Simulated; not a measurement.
## CuAgS2: single-point calculation (part 1 of 3)

CuAgS2 (R-3m, 4 atoms in the cell), computed with DFT r2SCAN+U, scalar-relativistic, plane waves, PAW, Ueff = 4 eV on Cu atom 2 d, spin-polarised.

The structure was built on a prototype by a generator; it need not be a known phase. It belongs to a series of runs on one base structure; here: natural orbitals of the symmetric run, filled by rank. Figures and captions count atoms from 1; the log counts them from 0 in places.

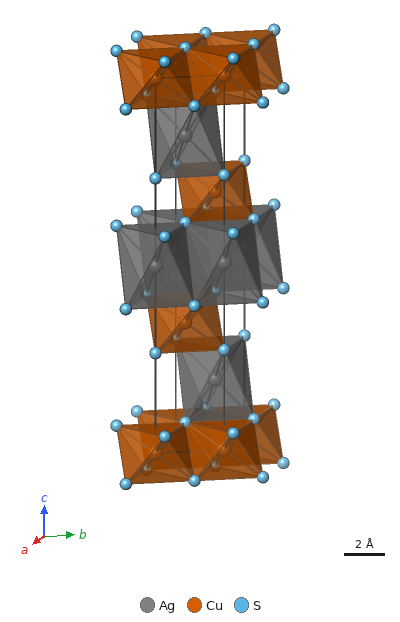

**Figure 1.** The structure (polyhedral view of the cell 3 times as large as that of the calculation, set on its symmetry axes, seen slightly off an axis; polyhedra are completed across the faces of the cell). An atom can appear more than once, as a periodic image.

Input file:
```yaml
crystal:
  lattice:
    - [1.79858834, 1.03841547, 6.52956203]
    - [-1.79858834, 1.03841547, 6.52956203]
    - [0.0, -2.07683093, 6.52956203]
  atoms:
    - { symbol: Ag, position: [0.5, 0.5, 0.5] }
    - { symbol: Cu, position: [0.0, 0.0, 0.0], spin: 2.0 }
    - { symbol: S, position: [0.2667, 0.2667, 0.2667] }
    - { symbol: S, position: [0.7333, 0.7333, 0.7333] }
basis:
  ecutwfc: 500
  ecutrho_ratio: 4
kpoints:
  mp_grid: { grid: [6, 6, 6] }
hamiltonian:
  xc: r2scan
  hubbard:
    sites:
      - { site: 1, l: d, u_eff: 4.0, starting_ns: [{ spin: up, occupation_matrix: s1up }, { spin: down, occupation_matrix: s1down }] }
    occupation_matrices:
      s1up:
        matrix:
          - [0.97, 0.0, 0.0, 0.0, 0.0]
          - [0.0, 0.97, 0.0, 0.0, 0.0]
          - [0.0, 0.0, 0.97, 0.0, 0.0]
          - [0.0, 0.0, 0.0, 0.97, 0.0]
          - [0.0, 0.0, 0.0, 0.0, 0.97]
      s1down:
        matrix:
          - [0.97, 0.0, 0.0, 0.0, 0.0]
          - [0.0, 0.35618, 0.0, 0.0, 0.45426]
          - [0.0, 0.0, 0.35745, 0.45465, 0.0]
          - [0.0, 0.0, 0.45465, 0.63255, 0.0]
          - [0.0, 0.45426, 0.0, 0.0, 0.63382]
    ns_hold: { iters: 10 }
scf:
  occupations: { method: gaussian, width: 0.05 }
  lower_state_search: "off"
  max_iter: 150
output:
  forces: true
  stress: true
  eigenvalues: true
  populations: true
  hubbard: { sites: [{ site: 1, l: d }] }
  write_density: true
  write_potential: true
  elf: true
  volumetric_format: npy
magnetization:
  spin_polarized: true
```

Machine: 4 threads of Arm Neoverse N1, 16 GiB of memory available, shared host.

Run as:
```bash
dft run input.yaml --threads 4 --pin off --max-ram 6144MiB --backend cpu --events-out ev --progress --plain --runs-dir out
```

What the program printed:
```
Warning: crystal.symmetry: narrowed to the stabiliser of the occupation matrices — unitary ops 12 → 4; lowered by the specified shell (site 1, l: d); largest admitted image defect 4.4e-16, smallest excluded 9.5e-4 — at a rounding scale rather than a splitting's, so precision (not physics) most likely lowered the group: (i) a fixed point transcribed at too few decimals — re-emit the block at full precision (to 7 decimals or more, rounded to nearest) from a symmetrised source (a converged report's `n_mat` / `n_mat_spinor`) (of a frozen-density pass: in the run whose state it reads); (ii) an ideal-frame block (an integer orbital projector, an idealised texture) on a cell whose axes stand turned off the Cartesian frame, by the skew part of `crystal.lattice` components quoted to fewer than ~8 significant digits (a pasted vc-relax cell, a converted CIF) or by a rigid turn of the whole cell — no re-emission of the block helps: idealise the lattice (type its vectors, and each `position_ang` with them, on the ideal axes at full precision, or, with the positions in fractional coordinates, give it by lengths and angles where the standard orientation, in which the cell is then laid, is the block's frame; more digits alone cure only the first) (of a frozen-density pass: in the run whose state it reads); (iii) or the lowering is deliberate and this small, and then it is physics — the group the occupation matrices admit
basis.fft_grid_basis auto: the FFT boxes are laid along the combinations [[1, -1, 0], [0, 1, 0], [0, -1, 1]] of the cell's own vectors, 3.597, 6.852 and 3.597 Å long. The dense box has 27×50×27 points. Along the cell's own vectors, as sized, it would have 50×50×50, 3.43 times as many. Of the 12 symmetry operations that the crystal satisfies within crystal.symmetry.tolerance (time reversal apart; of a slab, those that keep its plane) the dense box along the cell's own vectors carries 12, and the one as laid loses 8 of those. basis.fft_grid_basis: typed keeps the cell's own vectors: state it where this run's energies or levels are differenced outside the engine with another run's, or held beside a run that keeps those vectors. Those combinations have planes normal to reciprocal vector 3, as the cell's own vectors have. Each planar average written beside output.write_density, output.write_potential has a row for each plane of the box: 27. The volumetric files lie along those combinations, not along the cell's own vectors: a cube or XSF file states them, and fields.json those of NumPy files.
Ag: projections on atomic orbitals take those of the free atom [Ar 3d10] 4s2 4p6 4d10 5s1, of charge +0.00 (hamiltonian.pseudopotentials.projection_atoms); the dataset's partial waves leave at most 1.2e-5 of an orbital's norm unspanned inside its sphere
Cu: projections on atomic orbitals take those of the free atom [Ne] 3s2 3p6 3d10 4s1, of charge +0.00 (hamiltonian.pseudopotentials.projection_atoms); the dataset's partial waves leave at most 2.0e-6 of an orbital's norm unspanned inside its sphere
S: projections on atomic orbitals take those of the free atom [Ne] 3s2 3p4, of charge +0.00 (hamiltonian.pseudopotentials.projection_atoms); the dataset's partial waves leave at most 1.6e-7 of an orbital's norm unspanned inside its sphere
Engine: dft, aarch64-unknown-linux-gnu
Pseudopotentials: kind: paw
Pseudopotential: Ag, paw, valence charge 19, recommended cutoff 500 eV (meta_gga), Ag.paw
Pseudopotential: Cu, paw, valence charge 19, recommended cutoff 500 eV (meta_gga), Cu.paw
Pseudopotential: S, paw, valence charge 6, recommended cutoff 500 eV (meta_gga), S.paw
Functional definition: r2SCAN
  parameter k0 = 0.174
  parameter k1 = 0.065
  parameter a1 = 4.9479
  exchange = r2scan_x(k0 = k0, k1 = k1, a1 = a1)
  correlation = r2scan_c
Crystal: 4 atoms, lattice volume = 73.171 Å³
Basis set: ecut = 500 eV, 1883 PW (Γ), FFT grids on a1−a2, a2, −a2+a3, exchange–correlation on 108×200×108 points (64 copies of the dense FFT grid, shifted against one another)
Bands: 32, of which v1, the nominal top of the filled ones, is band 25 counted from 1 (24 counted from 0)
Symmetry: 4 space group operations
k-points: 68 of 216
Non-local potential: Ag, projectors of the file, l = 0: 3, l = 1: 2, l = 2: 2, l = 3: 1
Non-local potential: Cu, projectors of the file, l = 0: 3, l = 1: 2, l = 2: 3, l = 3: 1
Non-local potential: S, projectors of the file, l = 0: 2, l = 1: 2, l = 2: 2
PAW form: soft (Blöchl's): semilocal exchange-correlation on the pseudo side does not see the compensation charge
PAW frozen core: Ag, regenerated for the run's functional (the file was generated under x = pbe(κ = 0.804, μ = 0.2195149727645171), c = pbe(β = 0.06672455060314922))
PAW frozen core: Cu, regenerated for the run's functional (the file was generated under x = pbe(κ = 0.804, μ = 0.2195149727645171), c = pbe(β = 0.06672455060314922))
PAW frozen core: S, regenerated for the run's functional (the file was generated under x = pbe(κ = 0.804, μ = 0.2195149727645171), c = pbe(β = 0.06672455060314922))
PAW one-centre angular grid: Ag, 590 points (default); XC on 160 Gauss nodes
PAW one-centre angular grid: Cu, 590 points (default); XC on 160 Gauss nodes
PAW one-centre angular grid: S, 302 points (default); XC on 160 Gauss nodes
Initial density: superposition of atomic densities (chi_scale 0.1, normalization cell)
Starting moments: Σ|m| = 2 μB on 1 of 4 sites
Initial wavefunctions: pseudopotential atomic-orbital guess
Functional: x = r2scan, c = r2scan; τ floored in thin density (d = 2e-4 eV/Å³)
```

Cost: the run behind this (4 atoms in its input) took 95 s of wall time on 4 threads of Arm Neoverse N1. The machine was shared, so the time is rough. The program was a development build.
